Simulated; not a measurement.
# Geometry relaxation, with input and output: ZrS2 (part 1 of 2)

- system: ZrS2 (slab, 6 atoms in the cell)
- method: DFT PBE+D3(BJ), scalar-relativistic, plane waves, PAW, PAW set soft_1, no spin polarisation

The input holds or restrains some coordinates. Forces given for the steps count only the free coordinates. Figures and captions count atoms from 1; the log counts them from 0 in places.

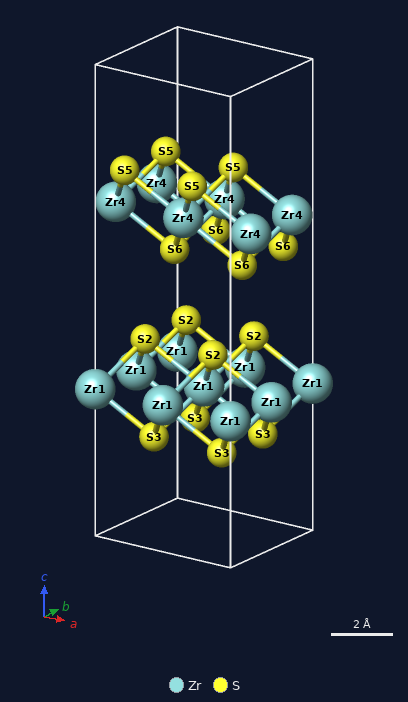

Fig. 1: The structure as given in the input (ball-and-stick view of the 2 × 2 repeat of the cell, with the vacuum cut short, seen slightly off an axis; atoms are numbered from 1 in the order of the input). An atom can appear more than once, as a periodic image. Near neighbours in the periodic cell (some may lie outside the picture): Zr has 6 S at 2.56 Å; S has 3 Zr at 2.56 Å.

The input
```yaml
crystal:
  lattice:
    - [3.6492443529, 0.0, 0.0]
    - [-1.8246221765, 3.1603383142, 0.0]
    - [0.0, 0.0, 23.334616013]
  atoms:
    - { symbol: Zr, position: [0.0, 0.0, 0.2553541868] }
    - { symbol: S, position: [0.3333333333, 0.6666666667, 0.3176538298] }
    - { symbol: S, position: [0.6666666667, 0.3333333333, 0.1928465417] }
    - { symbol: Zr, position: [0.0, 0.5, 0.5131092147] }
    - { symbol: S, position: [0.3333333333, 1.1666666667, 0.5756113773] }
    - { symbol: S, position: [0.6666666667, 0.8333333333, 0.4508096601] }
basis:
  ecutwfc: 420
kpoints:
  mp_grid: { grid: [9, 9, 1] }
hamiltonian:
  xc: pbe
  pseudopotentials: { kind: paw, paw: { folder: soft_1 } }
  dispersion: d3bj
scf:
  occupations: { method: gaussian, width: 0.05 }
output:
  forces: true
  eigenvalues: true
  write_density: true
  write_potential: true
  elf: true
  volumetric_format: npy
relax:
  adjacent_minimum: "off"
  f_tol: 0.003
  max_steps: 20
  constraints: [{ site: 2 }, { sites: [0, 1, 3, 4, 5], fix: xy }]
efield:
  axis: 3
  dipole_correction: true
  ramp_width: 0.04
```

Launch command:
```bash
dft run input.yaml --threads 1 --pin off --max-ram 3072MiB --backend cpu --events-out ev --progress --plain --runs-dir out
```

Output
```
Engine: dft, aarch64-unknown-linux-gnu
Pseudopotentials: kind: paw
Pseudopotential: Zr, paw, valence charge 12, recommended cutoff 420 eV (normal), [file]
Pseudopotential: S, paw, valence charge 6, recommended cutoff 420 eV (normal), [file]
Functional definition: PBE
  parameter kappa = 0.804
  parameter beta = 0.06672455060314922
  exchange = pbe_x(kappa = kappa, mu = beta*pi^2/3)
  correlation = pbe_c(beta = beta)
Crystal: 6 atoms, lattice volume = 269.115 Å³
Basis set: ecut = 420 eV, 5189 PW (Γ), exchange–correlation on 50×50×320 points (8 copies of the dense FFT grid, shifted against one another)
Bands: 30, of which v1, the nominal top of the filled ones, is band 24 counted from 1 (23 counted from 0)
Symmetry: 2 space group operations
Space group: Cm (ITA 8), of the structure as read, at distance tolerance 6.5e-5 Å
k-points: 25 of 81 (time reversal used)
Non-local potential: Zr, projectors of the file, l = 0: 3, l = 1: 2, l = 2: 2, l = 3: 1
Non-local potential: S, projectors of the file, l = 0: 2, l = 1: 2, l = 2: 1
PAW form: soft (Blöchl's): semilocal exchange-correlation on the pseudo side does not see the compensation charge
PAW one-centre angular grid: Zr, 590 points (default); XC on 64 Gauss nodes
PAW one-centre angular grid: S, 110 points (default); XC on 64 Gauss nodes
Initial density: superposition of atomic densities (neutral atoms: chi_scale 0, normalization atom)
Initial wavefunctions: pseudopotential atomic-orbital guess
Functional: x = pbe(κ = 0.804, μ = 0.2195149727645171), c = pbe(β = 0.06672455060314922)
SCF iter   1: F=—  HF=-11988.644947 eV  |F-HF|=—  |Δ(HF+E_count)|=         —  Δρ=3.62e-2  dr2=5.61e0  ethr=3.10e-3  p=-0.000 e·Å  D=-2.87e-9 V/Å  ΔV_dip=0.00 eV  dr2_dipole=1.96e-7  V_vac-E_F(+/−)=7.22/7.22 eV  ⟨swp⟩=8.4  Hψ=4131  notcnv=0
efield: sawtooth ramp at fractional position 0.8642 (placed from the atoms, in the widest stretch of the axis that holds none; the zero of the levels goes with the place), width 0.0400; the density the first Hamiltonian is built on has a dipole p = -0.000 e·Å; the dipole correction subtracts the counter field D = -2.87e-9 V/Å, which shifts the + side's vacuum level by +0.00 eV against the − side's; the planar-averaged density in the ramp window peaks in size at 4.3e-8 e/Å³
preconditioner: auto → Resta (q_TF=auto, 2.047 Å⁻¹)  ε∞=3.6  [insulator: Δε(μ)=1.843 eV  Ē_g=8.016 eV  σ=0.050 eV  W_gap=1.00  n_scr=32 (ndim 8)  ℏωp=12.8 eV  f_vac=0.469  D(μ)=0.00/eV (n_scr^D=0)  ε∞_Penn≈3.6  vacuum switching on, ρ_ref=4.7e-3 e/Å³]
SCF iter   2: F=—  HF=-11987.116334 eV  |F-HF|=—  |Δ(HF+E_count)|=    1.53e0  Δρ=1.39e-2  dr2=7.41e-1  ethr=3.10e-3  p=0.000 e·Å  D=6.94e-5 V/Å  ΔV_dip=-0.00 eV  dr2_dipole=2.07e-7  V_vac-E_F(+/−)=6.79/6.79 eV  ⟨swp⟩=3.7  Hψ=1833  notcnv=0  defer=49
SCF iter   3: F=—  HF=-11987.013576 eV  |F-HF|=—  |Δ(HF+E_count)|=   1.03e-1  Δρ=6.85e-3  dr2=1.16e-1  ethr=1.54e-3  p=-0.000 e·Å  D=-1.93e-5 V/Å  ΔV_dip=0.00 eV  dr2_dipole=1.94e-7  V_vac-E_F(+/−)=6.32/6.32 eV  ⟨swp⟩=2.0  Hψ=1094  notcnv=0  defer=49
SCF iter   4: F=—  HF=-11987.012957 eV  |F-HF|=—  |Δ(HF+E_count)|=   6.19e-4  Δρ=2.06e-3  dr2=1.34e-2  ethr=2.41e-4  p=0.000 e·Å  D=8.68e-5 V/Å  ΔV_dip=-0.00 eV  dr2_dipole=5.29e-7  V_vac-E_F(+/−)=6.11/6.12 eV  ⟨swp⟩=2.0  Hψ=1142  notcnv=0  defer=49
SCF iter   5: F=—  HF=-11987.015837 eV  |F-HF|=—  |Δ(HF+E_count)|=   2.88e-3  Δρ=5.88e-4  dr2=5.29e-3  ethr=2.80e-5  p=-0.000 e·Å  D=-1.61e-4 V/Å  ΔV_dip=0.00 eV  dr2_dipole=3.24e-6  V_vac-E_F(+/−)=5.95/5.95 eV  ⟨swp⟩=2.0  Hψ=1021  notcnv=0  defer=49
SCF iter   6: F=—  HF=-11987.015446 eV  |F-HF|=—  |Δ(HF+E_count)|=   3.91e-4  Δρ=2.92e-4  dr2=4.94e-4  ethr=1.10e-5  p=0.000 e·Å  D=6.16e-5 V/Å  ΔV_dip=-0.00 eV  dr2_dipole=2.10e-7  V_vac-E_F(+/−)=5.96/5.96 eV  ⟨swp⟩=2.1  Hψ=956  notcnv=0  defer=49
SCF iter   7: F=—  HF=-11987.015568 eV  |F-HF|=—  |Δ(HF+E_count)|=   1.23e-4  Δρ=8.36e-5  dr2=4.75e-5  ethr=1.03e-6  p=-0.000 e·Å  D=-8.72e-6 V/Å  ΔV_dip=0.00 eV  dr2_dipole=7.55e-8  V_vac-E_F(+/−)=5.93/5.93 eV  ⟨swp⟩=2.0  Hψ=1069  notcnv=0  defer=49
SCF iter   8: F=—  HF=-11987.015686 eV  |F-HF|=—  |Δ(HF+E_count)|=   1.18e-4  Δρ=2.52e-5  dr2=5.49e-6  ethr=9.90e-8  p=0.000 e·Å  D=7.79e-5 V/Å  ΔV_dip=-0.00 eV  dr2_dipole=3.71e-7  V_vac-E_F(+/−)=5.92/5.93 eV  ⟨swp⟩=2.0  Hψ=1036  notcnv=0  defer=49
SCF iter   9: F=—  HF=-11987.015686 eV  |F-HF|=—  |Δ(HF+E_count)|=   2.09e-7  Δρ=1.34e-5  dr2=2.69e-6  ethr=1.14e-8  p=-0.000 e·Å  D=-9.45e-5 V/Å  ΔV_dip=0.00 eV  dr2_dipole=1.30e-6  V_vac-E_F(+/−)=5.93/5.92 eV  ⟨swp⟩=2.0  Hψ=1034  notcnv=0  defer=49
SCF iter  10: F=-11987.015686 eV  HF=-11987.015686 eV  |F-HF|=4.49e-9  |Δ(HF+E_count)|=   3.79e-7  Δρ=2.24e-6  dr2=2.55e-8  ethr=4.69e-10  p=0.000 e·Å  D=1.87e-5 V/Å  ΔV_dip=-0.00 eV  dr2_dipole=1.89e-10  V_vac-E_F(+/−)=5.92/5.92 eV  ⟨swp⟩=20.3  Hψ=7540  notcnv=0
SCF 1 converged in 10 iterations: F = -11987.015686 eV  dr2 = 2.55e-8
  greatest PAW one-centre occupation: 0.997 electrons in one spin orbital (limit 2), on the Zr atom at site 3 (counted from 0), in its partial waves of l = 0
relax step   1: F+E_penalty+E_count = -11987.01568586 eV  Δ(F+E_penalty+E_count) = +0.000e0 eV  max|allowed force component| = 3.651e-2 eV/Å  Δτ_max = 0.0000 Å  (10 SCF iters, dr2 threshold 2.25e-7 eV, accepted)
Initial density: handed on by an earlier stage of this run
Initial wavefunctions: those handed on with the density
iter 1 solved again at ethr=1.25e-4 eV; its pass at ethr=3.10e-3 eV (dr2=5.98e-2 eV) is discarded
SCF iter   1: F=—  HF=-11987.022349 eV  |F-HF|=—  |Δ(HF+E_count)|=         —  Δρ=4.45e-3  dr2=6.00e-2  ethr=1.25e-4  p=0.000 e·Å  D=1.87e-5 V/Å  ΔV_dip=-0.00 eV  dr2_dipole=4.00e-3  V_vac-E_F(+/−)=5.92/5.92 eV  ⟨swp⟩=2.1  Hψ=3213  notcnv=0  defer=49
efield: sawtooth ramp at fractional position 0.8642 (handed on by an earlier solve), width 0.0400; the density the first Hamiltonian is built on has a dipole p = 0.000 e·Å; the dipole correction subtracts the counter field D = 1.87e-5 V/Å, which shifts the + side's vacuum level by -0.00 eV against the − side's; the planar-averaged density in the ramp window peaks in size at 1.2e-7 e/Å³
preconditioner: auto → Resta (q_TF=auto, 2.047 Å⁻¹)  ε∞=4.1  [insulator: Δε(μ)=1.011 eV  Ē_g=7.240 eV  σ=0.050 eV  W_gap=1.00  n_scr=32 (ndim 8)  ℏωp=12.8 eV  f_vac=0.477  D(μ)=0.00/eV (n_scr^D=0)  ε∞_Penn≈4.1  vacuum switching on, ρ_ref=3.8e-3 e/Å³]
SCF iter   2: F=—  HF=-11987.016854 eV  |F-HF|=—  |Δ(HF+E_count)|=   5.49e-3  Δρ=2.14e-3  dr2=1.48e-2  ethr=1.25e-4  p=-0.013 e·Å  D=-8.76e-3 V/Å  ΔV_dip=0.20 eV  dr2_dipole=2.10e-3  V_vac-E_F(+/−)=6.05/5.85 eV  ⟨swp⟩=2.6  Hψ=1060  notcnv=0  defer=49
SCF iter   3: F=—  HF=-11987.015874 eV  |F-HF|=—  |Δ(HF+E_count)|=   9.81e-4  Δρ=1.31e-3  dr2=4.53e-3  ethr=3.08e-5  p=-0.002 e·Å  D=-1.24e-3 V/Å  ΔV_dip=0.03 eV  dr2_dipole=2.39e-4  V_vac-E_F(+/−)=5.94/5.91 eV  ⟨swp⟩=2.1  Hψ=954  notcnv=0  defer=49
SCF iter   4: F=—  HF=-11987.015881 eV  |F-HF|=—  |Δ(HF+E_count)|=   7.21e-6  Δρ=2.02e-4  dr2=8.07e-5  ethr=9.45e-6  p=-0.002 e·Å  D=-1.22e-3 V/Å  ΔV_dip=0.03 eV  dr2_dipole=1.09e-5  V_vac-E_F(+/−)=5.93/5.90 eV  ⟨swp⟩=2.3  Hψ=1210  notcnv=0  defer=49
SCF iter   5: F=—  HF=-11987.015978 eV  |F-HF|=—  |Δ(HF+E_count)|=   9.76e-5  Δρ=7.62e-5  dr2=6.08e-5  ethr=1.68e-7  p=-0.001 e·Å  D=-3.75e-4 V/Å  ΔV_dip=0.01 eV  dr2_dipole=7.11e-6  V_vac-E_F(+/−)=5.92/5.91 eV  ⟨swp⟩=2.2  Hψ=1297  notcnv=0  defer=49
SCF iter   6: F=—  HF=-11987.015974 eV  |F-HF|=—  |Δ(HF+E_count)|=   4.06e-6  Δρ=2.87e-5  dr2=4.30e-6  ethr=1.27e-7  p=-0.001 e·Å  D=-5.18e-4 V/Å  ΔV_dip=0.01 eV  dr2_dipole=5.95e-7  V_vac-E_F(+/−)=5.92/5.90 eV  ⟨swp⟩=2.0  Hψ=969  notcnv=0  defer=49
SCF iter   7: F=—  HF=-11987.015974 eV  |F-HF|=—  |Δ(HF+E_count)|=   7.65e-7  Δρ=1.11e-5  dr2=1.09e-6  ethr=8.95e-9  p=-0.001 e·Å  D=-3.75e-4 V/Å  ΔV_dip=0.01 eV  dr2_dipole=8.42e-9  V_vac-E_F(+/−)=5.91/5.91 eV  ⟨swp⟩=2.1  Hψ=1231  notcnv=0  defer=49
SCF iter   8: F=—  HF=-11987.015973 eV  |F-HF|=—  |Δ(HF+E_count)|=   6.76e-8  Δρ=5.10e-6  dr2=1.34e-7  ethr=2.28e-9  p=-0.001 e·Å  D=-3.46e-4 V/Å  ΔV_dip=0.01 eV  dr2_dipole=4.02e-9  V_vac-E_F(+/−)=5.91/5.91 eV  ⟨swp⟩=2.0  Hψ=1000  notcnv=0  defer=49
SCF iter   9: F=-11987.015973 eV  HF=-11987.015973 eV  |F-HF|=4.23e-9  |Δ(HF+E_count)|=   1.28e-8  Δρ=1.27e-6  dr2=1.27e-8  ethr=1.74e-10  p=-0.000 e·Å  D=-3.19e-4 V/Å  ΔV_dip=0.01 eV  dr2_dipole=3.53e-10  V_vac-E_F(+/−)=5.91/5.91 eV  ⟨swp⟩=19.2  Hψ=6361  notcnv=0
SCF 2 converged in 9 iterations: F = -11987.015973 eV  dr2 = 1.27e-8
  greatest PAW one-centre occupation: 0.997 electrons in one spin orbital (limit 2), on the Zr atom at site 0 (counted from 0), in its partial waves of l = 0
relax step   2: F+E_penalty+E_count = -11987.01597345 eV  Δ(F+E_penalty+E_count) = -2.876e-4 eV  max|allowed force component| = 8.276e-2 eV/Å  Δτ_max = 0.1095 Å  (9 SCF iters, dr2 threshold 8.33e-8 eV, accepted)
SCF iter   1: F=—  HF=-11987.017435 eV  |F-HF|=—  |Δ(HF+E_count)|=         —  Δρ=1.14e-3  dr2=4.39e-3  ethr=8.38e-5  p=-0.000 e·Å  D=-3.19e-4 V/Å  ΔV_dip=0.01 eV  dr2_dipole=1.87e-4  V_vac-E_F(+/−)=5.91/5.91 eV  ⟨swp⟩=3.0  Hψ=1830  notcnv=0  defer=49
efield: sawtooth ramp at fractional position 0.8642 (handed on by an earlier solve), width 0.0400; the density the first Hamiltonian is built on has a dipole p = -0.000 e·Å; the dipole correction subtracts the counter field D = -3.19e-4 V/Å, which shifts the + side's vacuum level by +0.01 eV against the − side's; the planar-averaged density in the ramp window peaks in size at 8.3e-8 e/Å³
preconditioner: auto → Resta (q_TF=auto, 2.047 Å⁻¹)  ε∞=4.1  [insulator: Δε(μ)=0.994 eV  Ē_g=7.232 eV  σ=0.050 eV  W_gap=1.00  n_scr=32 (ndim 8)  ℏωp=12.8 eV  f_vac=0.477  D(μ)=0.00/eV (n_scr^D=0)  ε∞_Penn≈4.1  vacuum switching on, ρ_ref=3.8e-3 e/Å³]
SCF iter   2: F=—  HF=-11987.016974 eV  |F-HF|=—  |Δ(HF+E_count)|=   4.62e-4  Δρ=5.50e-4  dr2=1.01e-3  ethr=9.15e-6  p=0.002 e·Å  D=1.60e-3 V/Å  ΔV_dip=-0.04 eV  dr2_dipole=8.12e-5  V_vac-E_F(+/−)=5.88/5.92 eV  ⟨swp⟩=1.8  Hψ=1148  notcnv=0  defer=49
SCF iter   3: F=—  HF=-11987.016903 eV  |F-HF|=—  |Δ(HF+E_count)|=   7.04e-5  Δρ=3.35e-4  dr2=2.91e-4  ethr=2.10e-6  p=0.000 e·Å  D=1.35e-4 V/Å  ΔV_dip=-0.00 eV  dr2_dipole=1.13e-5  V_vac-E_F(+/−)=5.91/5.91 eV  ⟨swp⟩=2.0  Hψ=981  notcnv=0  defer=49
SCF iter   4: F=—  HF=-11987.016946 eV  |F-HF|=—  |Δ(HF+E_count)|=   4.32e-5  Δρ=5.60e-5  dr2=1.17e-5  ethr=6.06e-7  p=0.000 e·Å  D=2.64e-4 V/Å  ΔV_dip=-0.01 eV  dr2_dipole=1.87e-6  V_vac-E_F(+/−)=5.91/5.92 eV  ⟨swp⟩=2.7  Hψ=1244  notcnv=0  defer=49
SCF iter   5: F=—  HF=-11987.016946 eV  |F-HF|=—  |Δ(HF+E_count)|=   6.26e-7  Δρ=2.61e-5  dr2=2.03e-6  ethr=2.44e-8  p=0.000 e·Å  D=6.74e-5 V/Å  ΔV_dip=-0.00 eV  dr2_dipole=1.09e-7  V_vac-E_F(+/−)=5.91/5.92 eV  ⟨swp⟩=2.1  Hψ=1070  notcnv=0  defer=49
SCF iter   6: F=—  HF=-11987.016946 eV  |F-HF|=—  |Δ(HF+E_count)|=   2.58e-7  Δρ=9.07e-6  dr2=4.65e-7  ethr=8.92e-10  p=0.000 e·Å  D=8.74e-5 V/Å  ΔV_dip=-0.00 eV  dr2_dipole=9.02e-8  V_vac-E_F(+/−)=5.92/5.92 eV  ⟨swp⟩=18.6  Hψ=7173  notcnv=0
SCF iter   7: F=-11987.016946 eV  HF=-11987.016946 eV  |F-HF|=4.37e-8  |Δ(HF+E_count)|=   1.31e-8  Δρ=3.00e-6  dr2=7.74e-8  ethr=8.92e-10  p=0.000 e·Å  D=3.49e-5 V/Å  ΔV_dip=-0.00 eV  dr2_dipole=3.33e-9  V_vac-E_F(+/−)=5.92/5.92 eV  ⟨swp⟩=11.1  Hψ=5779  notcnv=0
SCF 3 converged in 7 iterations: F = -11987.016946 eV  dr2 = 7.74e-8
relax step   3: F+E_penalty+E_count = -11987.01694594 eV  Δ(F+E_penalty+E_count) = -9.725e-4 eV  max|allowed force component| = 4.445e-3 eV/Å  Δτ_max = 0.0297 Å  (7 SCF iters, dr2 threshold 4.28e-7 eV, accepted)
```

Time and hardware: a run of the PBE+D3(BJ) relaxation behind this (6 atoms in its input) took 3.1 min of wall time on one thread of Arm Neoverse N1, with a peak memory of 0.49 GiB. The host was shared, so the time is rough. The program was a development build.
